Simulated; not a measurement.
**Cs: from a guess to a relaxed structure**

Aim: relax a trial structure of Cs and see where it ends, then test the end with a random kick.

Method: DFT PBE, scalar-relativistic, plane waves, PAW.

### Step 1. The starting structure

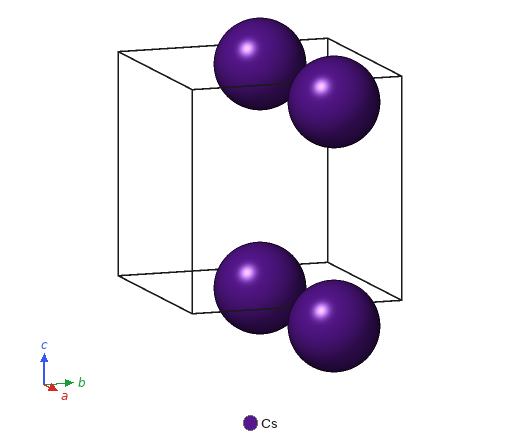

The starting structure, seen slightly off an axis (caesium purple). 2×1×1 cells are drawn. Atoms on the faces are drawn again on the opposite ones.

Structure file:

```xyz
1
Lattice="5.1872 0.0000 0.0000 0.0000 5.1872 0.0000 0.0000 0.0000 5.3180" Properties=species:S:1:pos:R:3 pbc="T T T"
Cs    2.5936    2.5936    0.0000
```

A structure generator made this guess: random cell by space group and Wyckoff sites (P4/mmm, No. 123). Its size is a rough estimate.

### Step 2. A first look at the guess

File input.yaml:

```yaml
crystal:
  lattice:
    - [5.1872294, 0.0, 0.0]
    - [0.0, 5.1872294, 0.0]
    - [0.0, 0.0, 5.31803315]
  atoms:
    - { symbol: Cs, position: [0.5, 0.5, 0.0] }
basis:
  ecutwfc: 420
kpoints:
  mp_grid: { grid: [4, 4, 4] }
hamiltonian:
  xc: pbe
scf:
  occupations: { method: gaussian, width: 0.1 }
  lower_state_search: "off"
output:
  forces: true
  stress: true
  eigenvalues: true
```

Run with:

```sh
$ dft run input.yaml --threads 1 --pin off --max-ram 2560MiB --backend cpu --events-out ev --progress --plain --runs-dir out
```

Standard output, cut to the lines that bear on the results:

```text
Warning: RAYON_NUM_THREADS=1 ignored (pool sized by the plan → 1); use --threads N
[...]
Pseudopotentials: kind: paw
Pseudopotential: Cs, paw, valence charge 9, recommended cutoff 420 eV (normal), Cs.paw
Functional definition: PBE
[...]
Crystal: 1 atoms, lattice volume = 143.094 Å³
Basis set: ecut = 420 eV, 2809 PW (Γ), exchange–correlation on 72×72×72 points (8 copies of the dense FFT grid, shifted against one another)
Bands: 9, of which v1, the nominal top of the filled ones, is band 5 counted from 1 (4 counted from 0)
Symmetry: 16 space group operations
Space group: P4/mmm (ITA 123), of the structure as read, at distance tolerance 5.2e-5 Å
k-points: 18 of 64
[...]
SCF iter   6: F=-5670.675106 eV  HF=-5670.675106 eV  |F-HF|=4.69e-9  |Δ(HF+E_count)|=   5.51e-8  Δρ=1.56e-6  dr2=2.51e-9  ethr=6.49e-10  ⟨swp⟩=3.7  Hψ=721  notcnv=0
[...]
SCF converged after 6 iterations
Free energy (F): -5670.675106 eV
[...]
E sigma→0 (E₀):  -5670.672147 eV
Entropy (-TS):   -0.005918 eV (-5.918 meV/atom)
Fermi energy:    1.615013 eV
[...]
--- Forces (eV/Å), atoms counted from 1 ---
  atom   1  Cs    -0.00000000    -0.00000000     0.00000000
[...]
--- Stress (GPa, compression-positive) ---
       -0.130659       0.000000       0.000000
        0.000000      -0.130659       0.000000
        0.000000       0.000000      -0.137594
  P = ⅓ Tr σ = -0.1330 GPa (-1.330 kbar)
--- Band table (eV; the first three rows and the last of 18) ---
  k-point 0: bands = ["-22.6752", "-9.4379", "-9.4223", "-9.4223", "-0.0490", "2.7778", "2.8050", "5.3443", "5.3443"]
[...]
```

It took 1.7 s on 1 thread of Intel Xeon Platinum 8259CL at 2.50GHz (Skylake/Cascade Lake), shared host; peak memory 0.39 GiB.

From the probe: pressure -0.1 GPa, largest force 0.00 eV/Å, gap on this mesh none (metal). A guess like this is first relaxed loosely on the coarse mesh.

### Step 3. Coarse relaxation

Changes to input.yaml since step 2:

```diff
@@ -20 +20,6 @@
   eigenvalues: true
+relax:
+  adjacent_minimum: "off"
+  f_tol: 0.04
+  max_steps: 70
+  cell: { stress_tol: 0.4 }
```

Run with:

```sh
$ dft run input.yaml --threads 1 --pin off --max-ram 2560MiB --backend cpu --events-out ev --progress --plain --runs-dir out
```

Standard output, cut to the lines that bear on the results:

```text
Warning: RAYON_NUM_THREADS=1 ignored (pool sized by the plan → 1); use --threads N
[...]
Pseudopotentials: kind: paw
Pseudopotential: Cs, paw, valence charge 9, recommended cutoff 420 eV (normal), Cs.paw
Functional definition: PBE
[...]
Crystal: 1 atoms, lattice volume = 143.094 Å³
Basis set: ecut = 420 eV, 2809 PW (Γ), exchange–correlation on 72×72×72 points (8 copies of the dense FFT grid, shifted against one another)
[...]
  k-point 0: bands = ["-22.6752", "-9.4379", "-9.4222", "-9.4222", "-0.0490", "2.7778", "2.8051", "5.3444", "5.3444"]
[...]
--- Relaxed structure (1 steps of the walk, 1 accepted, 1 SCFs on fresh bases) ---
  F+E_penalty+E_count = -5670.67510626 eV   max|allowed force component| = 0.000e0 eV/Å   (the final SCF, on the basis selected at the relaxed cell)
  cell:  # Å, volume = 143.0942 Å³
    - [5.1872294, 0.0, 0.0]
    - [0.0, 5.1872294, 0.0]
    - [0.0, 0.0, 5.31803315]
  atoms:
    - { symbol: Cs, position: [0.5, 0.5, 0.0] }
```

Run time: 5.2 s. Hardware: 1 thread of Intel Xeon Platinum 8259CL at 2.50GHz (Skylake/Cascade Lake), shared host; peak memory 0.4 GiB.

The steps of the relaxation:

| step | energy from step 1 (eV/cell) | largest force component (eV/Å) | pressure (GPa) | volume (Å³) |
| --- | --- | --- | --- | --- |
| 1 | 0.0000 | 0.0000 | -0.13 | 143.09 |
| 2 | 0.0000 | 0.0000 | -0.13 | 143.09 |

Step 1 is the start. Step 2 repeats the geometry before it on a plane-wave basis chosen anew for that cell, so its energy need not be comparable with the rows above.

|  | before | after | change |
| --- | --- | --- | --- |
| a (Å) | 5.187 | 5.187 | 0.0 % |
| b (Å) | 5.187 | 5.187 | 0.0 % |
| c (Å) | 5.318 | 5.318 | 0.0 % |
| volume (Å³/atom) | 143.09 | 143.09 | 0.0 % |
| shortest distance (Å) | 5.187 | 5.187 | 0.0 % |
| space group (0.01 Å) | P4/mmm | P4/mmm | same |

The run keeps the 16 symmetry operations of the start, so it could not have lowered the symmetry.

### Step 4. Full relaxation

The end of the coarse run is made exact in the group found at a tolerance of 0.06 Å and reduced to its primitive cell.

File input.yaml:

```yaml
crystal:
  lattice:
    - [5.1872294, 0.0, 0.0]
    - [0.0, 5.1872294, 0.0]
    - [0.0, 0.0, 5.31803315]
  atoms:
    - { symbol: Cs, position: [0.5, 0.5, 0.0] }
basis:
  ecutwfc: 420
kpoints:
  mp_grid: { grid: [12, 12, 10] }
hamiltonian:
  xc: pbe
scf:
  occupations: { method: gaussian, width: 0.1 }
output:
  forces: true
  stress: true
  eigenvalues: true
  write_density: true
  write_potential: true
  elf: true
  volumetric_format: npy
relax:
  adjacent_minimum: "off"
  f_tol: 0.01
  max_steps: 80
  cell: { stress_tol: 0.05 }
```

Run with:

```sh
$ dft run input.yaml --threads 1 --pin off --max-ram 2560MiB --backend cpu --events-out ev --progress --plain --runs-dir out
```

Standard output, cut to the lines that bear on the results:

```text
Warning: RAYON_NUM_THREADS=1 ignored (pool sized by the plan → 1); use --threads N
[...]
Pseudopotentials: kind: paw
Pseudopotential: Cs, paw, valence charge 9, recommended cutoff 420 eV (normal), Cs.paw
Functional definition: PBE
[...]
Crystal: 1 atoms, lattice volume = 143.094 Å³
Basis set: ecut = 420 eV, 2809 PW (Γ), exchange–correlation on 72×72×72 points (8 copies of the dense FFT grid, shifted against one another)
[...]
  k-point 0: bands = ["-22.2412", "-8.9786", "-8.9779", "-8.9779", "0.2410", "3.1652", "3.1666", "6.0041", "6.0041"]
[...]
--- Relaxed structure (3 steps of the walk, 3 accepted, 1 SCFs on fresh bases) ---
  F+E_penalty+E_count = -5670.67486289 eV   max|allowed force component| = 0.000e0 eV/Å   (the final SCF, on the basis selected at the relaxed cell)
  cell:  # Å, volume = 128.2937 Å³
    - [5.041025115074517, 0.0, 0.0]
    - [0.0, 5.041025115074517, 0.0]
    - [0.0, 0.0, 5.048559123488293]
  atoms:
    - { symbol: Cs, position: [0.49999999999999994, 0.49999999999999994, 0.0] }
```

It took 63 s on 1 thread of Intel Xeon Platinum 8259CL at 2.50GHz (Skylake/Cascade Lake), shared host; peak memory 0.63 GiB.

Relaxation path:

```csv
step,E - E(step 1) (eV/cell),largest force component (eV/Å),pressure (GPa),volume (Å³)
1,0.0000,0.0000,-0.14,143.09
2,-0.0008,0.0000,-0.13,142.23
3,-0.0076,0.0000,0.00,128.29
4,-0.0076,0.0000,0.00,128.29
```

Step 1 is the start. Step 4 repeats the geometry before it on a plane-wave basis chosen anew for that cell, so its energy need not be comparable with the rows above.

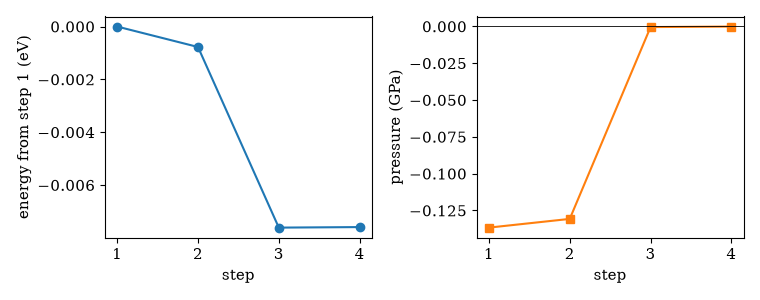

Energy and pressure along the relaxation.

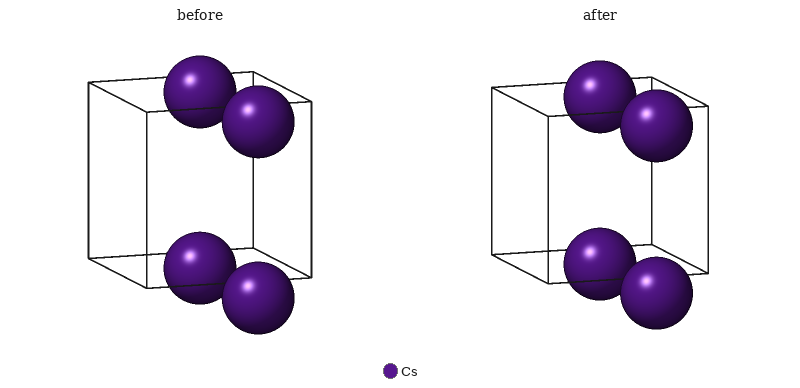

Before and after, at one scale.

|  | before | after | change |
| --- | --- | --- | --- |
| a (Å) | 5.187 | 5.041 | -2.8 % |
| b (Å) | 5.187 | 5.041 | -2.8 % |
| c (Å) | 5.318 | 5.049 | -5.1 % |
| volume (Å³/atom) | 143.09 | 128.29 | -10.3 % |
| shortest distance (Å) | 5.187 | 5.041 | -2.8 % |
| space group (0.01 Å) | P4/mmm | Pm-3m | changed |

Forces and stress were held to the start's 16 operations: a distortion of lower symmetry was not tested.

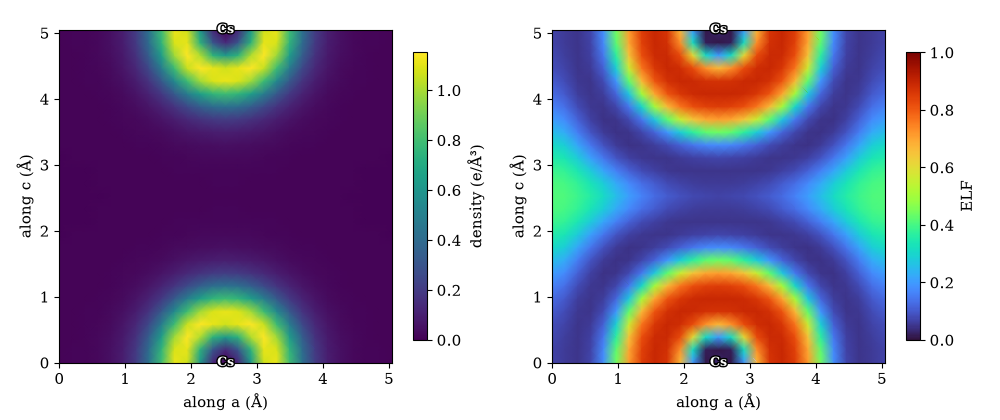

Density (left) and ELF (right) in a lattice plane of the grid's cell (edges 5.04 and 5.05 Å, at 0.500 of the third edge), which holds Cs. Only atoms in the plane are labelled. Both are smooth fields of the valence electrons: close to the nuclei they are not physical.

### Step 5. The same system, input altered

File input.yaml:

```yaml
crystal:
  lattice:
    - [5.0410251151, 0.0, 0.0]
    - [0.0, 5.0410251151, 0.0]
    - [0.0, 0.0, 5.0485591235]
  atoms:
    - { symbol: CSx, position: [0.5, 0.5, 0.0] }
basis:
  ecutwfc: 420
kpoints:
  mp_grid: { grid: [12, 12, 10] }
hamiltonian:
  xc: pbe
scf:
  occupations: { method: gaussian, width: 0.1 }
  max_iter: 80
output:
  forces: true
  eigenvalues: true
  stress: true
```

Run with:

```sh
$ dft run input.yaml --threads 1 --pin off --max-ram 2560MiB --backend cpu --events-out ev --progress --plain --runs-dir out
```

Standard output:

```text
Error: YAML parse error: error: line 7 column 17: `CSx` is not an element symbol (H … Og, case-exact)
 --> <input>:7:17
  |
5 |     - [0.0, 0.0, 5.0485591235]
6 |   atoms:
7 |     - { symbol: CSx, position: [0.5, 0.5, 0.0] }
  |                 ^ `CSx` is not an element symbol (H … Og, case-exact)
8 | basis:
9 |   ecutwfc: 420
  |
```

It took 0.03 s on 1 thread of Intel Xeon Platinum 8259CL at 2.50GHz (Skylake/Cascade Lake), shared host; peak memory 0.027 GiB.

### Step 6. What went wrong

The run ended at the input check. It says: «line 7 column 17: `CSx` is not an element symbol (H … Og, case-exact)»

One of the atoms is labelled with something that isn't a chemical symbol in the accepted spelling.

Fix: write the element's symbol correctly.

### Step 7. Relaxing again on a mesh for the new cell

Changes to input.yaml since step 4:

```diff
@@ -2,5 +2,5 @@
   lattice:
-    - [5.1872294, 0.0, 0.0]
-    - [0.0, 5.1872294, 0.0]
-    - [0.0, 0.0, 5.31803315]
+    - [5.0410251151, 0.0, 0.0]
+    - [0.0, 5.0410251151, 0.0]
+    - [0.0, 0.0, 5.0485591235]
   atoms:
@@ -10,3 +10,3 @@
 kpoints:
-  mp_grid: { grid: [12, 12, 10] }
+  mp_grid: { grid: [12, 12, 12] }
 hamiltonian:
```

Run with:

```sh
$ dft run input.yaml --threads 1 --pin off --max-ram 2560MiB --backend cpu --events-out ev --progress --plain --runs-dir out
```

Standard output, cut to the lines that bear on the results:

```text
Warning: RAYON_NUM_THREADS=1 ignored (pool sized by the plan → 1); use --threads N
[...]
Pseudopotentials: kind: paw
Pseudopotential: Cs, paw, valence charge 9, recommended cutoff 420 eV (normal), Cs.paw
Functional definition: PBE
[...]
Crystal: 1 atoms, lattice volume = 128.294 Å³
Basis set: ecut = 420 eV, 2517 PW (Γ), exchange–correlation on 72×72×72 points (8 copies of the dense FFT grid, shifted against one another)
[...]
  k-point 0: bands = ["-22.2412", "-8.9786", "-8.9778", "-8.9778", "0.2411", "3.1652", "3.1667", "6.0041", "6.0041"]
[...]
--- Relaxed structure (1 steps of the walk, 1 accepted, 1 SCFs on fresh bases) ---
  F+E_penalty+E_count = -5670.67447790 eV   max|allowed force component| = 0.000e0 eV/Å   (the final SCF, on the basis selected at the relaxed cell)
  cell:  # Å, volume = 128.2937 Å³
    - [5.0410251151, 0.0, 0.0]
    - [0.0, 5.0410251151, 0.0]
    - [0.0, 0.0, 5.0485591235]
  atoms:
    - { symbol: Cs, position: [0.5, 0.5, 0.0] }
```

Run time: 36 s. Hardware: 1 thread of Intel Xeon Platinum 8259CL at 2.50GHz (Skylake/Cascade Lake), shared host; peak memory 0.62 GiB.

The steps of the relaxation:

```csv
step,E - E(step 1) (eV/cell),largest force component (eV/Å),pressure (GPa),volume (Å³)
1,0.0000,0.0000,0.00,128.29
2,0.0000,0.0000,0.00,128.29
```

Step 1 is the start. Step 2 repeats the geometry before it on a plane-wave basis chosen anew for that cell, so its energy need not be comparable with the rows above.

|  | before | after | change |
| --- | --- | --- | --- |
| a (Å) | 5.041 | 5.041 | 0.0 % |
| b (Å) | 5.041 | 5.041 | 0.0 % |
| c (Å) | 5.049 | 5.049 | 0.0 % |
| volume (Å³/atom) | 128.29 | 128.29 | 0.0 % |
| shortest distance (Å) | 5.041 | 5.041 | 0.0 % |
| space group (0.01 Å) | Pm-3m | Pm-3m | same |

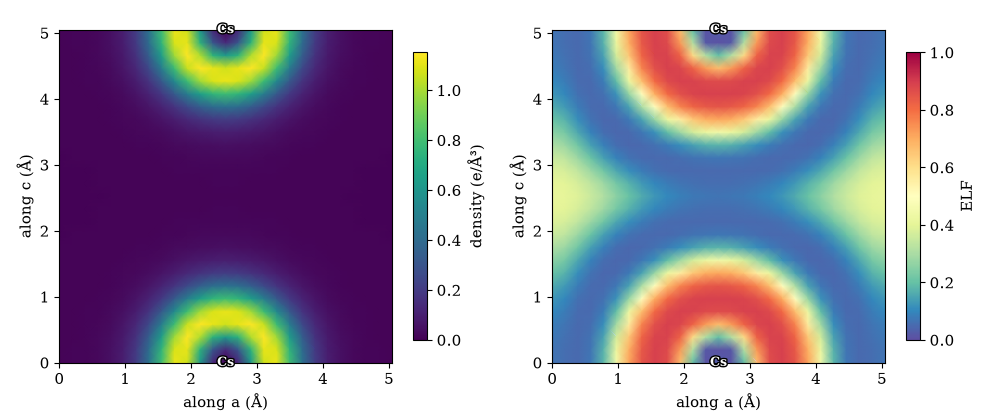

Density (left) and ELF (right) in a lattice plane of the grid's cell (edges 5.04 and 5.05 Å, at 0.500 of the third edge), which holds Cs. Only atoms in the plane are labelled. Both are smooth fields of the valence electrons: close to the nuclei they are not physical.

### Step 8. Changing settings: ecutrho_ratio 9, f_tol 0.02, max_displacement 0.05

Changes to input.yaml since step 7:

```diff
@@ -9,2 +9,3 @@
   ecutwfc: 420
+  ecutrho_ratio: 9
 kpoints:
@@ -17,12 +18,9 @@
   forces: true
+  eigenvalues: true
   stress: true
-  eigenvalues: true
-  write_density: true
-  write_potential: true
-  elf: true
-  volumetric_format: npy
 relax:
   adjacent_minimum: "off"
-  f_tol: 0.01
+  f_tol: 0.02
   max_steps: 80
   cell: { stress_tol: 0.05 }
+  max_displacement: 0.05
```

Run with:

```sh
$ dft run input.yaml --threads 1 --pin off --max-ram 2560MiB --backend cpu --events-out ev --progress --plain --runs-dir out
```

Standard output, cut to the lines that bear on the results:

```text
Warning: RAYON_NUM_THREADS=1 ignored (pool sized by the plan → 1); use --threads N
[...]
Pseudopotentials: kind: paw
Pseudopotential: Cs, paw, valence charge 9, recommended cutoff 420 eV (normal), Cs.paw
Functional definition: PBE
[...]
Crystal: 1 atoms, lattice volume = 128.294 Å³
Basis set: ecut = 420 eV, 2517 PW (Γ), exchange–correlation on 108×108×108 points (8 copies of the dense FFT grid, shifted against one another)
[...]
  k-point 0: bands = ["-22.2412", "-8.9786", "-8.9778", "-8.9778", "0.2411", "3.1652", "3.1667", "6.0041", "6.0041"]
[...]
--- Relaxed structure (1 steps of the walk, 1 accepted, 1 SCFs on fresh bases) ---
  F+E_penalty+E_count = -5670.67447796 eV   max|allowed force component| = 0.000e0 eV/Å   (the final SCF, on the basis selected at the relaxed cell)
  cell:  # Å, volume = 128.2937 Å³
    - [5.0410251151, 0.0, 0.0]
    - [0.0, 5.0410251151, 0.0]
    - [0.0, 0.0, 5.0485591235]
  atoms:
    - { symbol: Cs, position: [0.5, 0.5, 0.0] }
```

It took 34 s on 1 thread of Intel Xeon Platinum 8259CL at 2.50GHz (Skylake/Cascade Lake), shared host; peak memory 0.73 GiB.

```
    run     ending  energy change  pressure (GPa)  gap (eV)  force (eV/Å)  cycles  time
 step 7  converged              0             0.0      0.00          0.00       -  36 s
variant  converged   0.0 meV/atom             0.0      0.00          0.00       -  34 s
```

Changing the numerical grids, convergence setting and walk settings leaves the energy as it was (0.0 meV/atom).

### Step 9. Reference for the kick test

File input.yaml:

```yaml
crystal:
  lattice:
    - [0.0, -5.0410251151, 0.0]
    - [-10.0820502302, 0.0, 0.0]
    - [0.0, 0.0, -10.097118247]
  atoms:
    - { symbol: Cs, position: [0.5, 0.75, 0.0] }
    - { symbol: Cs, position: [0.5, 0.75, 0.5] }
    - { symbol: Cs, position: [0.5, 0.25, 0.0] }
    - { symbol: Cs, position: [0.5, 0.25, 0.5] }
basis:
  ecutwfc: 420
kpoints:
  mp_grid: { grid: [4, 2, 2] }
hamiltonian:
  xc: pbe
scf:
  occupations: { method: gaussian, width: 0.2 }
  lower_state_search: "off"
output:
  forces: true
  stress: true
  eigenvalues: true
```

Run with:

```sh
$ dft run input.yaml --threads 1 --pin off --max-ram 2560MiB --backend cpu --events-out ev --progress --plain --runs-dir out
```

Standard output, cut to the lines that bear on the results:

```text
[...]
SCF converged after 6 iterations
Free energy (F): -22682.759811 eV
[...]
E sigma→0 (E₀):  -22682.724694 eV
Entropy (-TS):   -0.070234 eV (-17.559 meV/atom)
Fermi energy:    1.966322 eV
[...]
--- Forces (eV/Å), atoms counted from 1 ---
  atom   1  Cs    -0.00000000     0.00000000     0.00000000
  atom   2  Cs     0.00000000     0.00000000     0.00000000
  atom   3  Cs     0.00000000     0.00000000     0.00000000
  atom   4  Cs     0.00000000    -0.00000000    -0.00000000
[...]
--- Stress (GPa, compression-positive) ---
       -0.013910      -0.000000       0.000000
       -0.000000      -0.013915      -0.000000
        0.000000       0.000000      -0.020014
  P = ⅓ Tr σ = -0.0159 GPa (-0.159 kbar)
--- Band table (eV; the first three rows and the last of 12) ---
[... band rows left out ...]
[...]
```

Wall time 12 s (1 thread of Intel Xeon Platinum 8259CL at 2.50GHz (Skylake/Cascade Lake), shared host); peak memory 0.65 GiB.

The cell holds 4 atoms, 4 times the relaxed one.

[end of part 1 of 3]
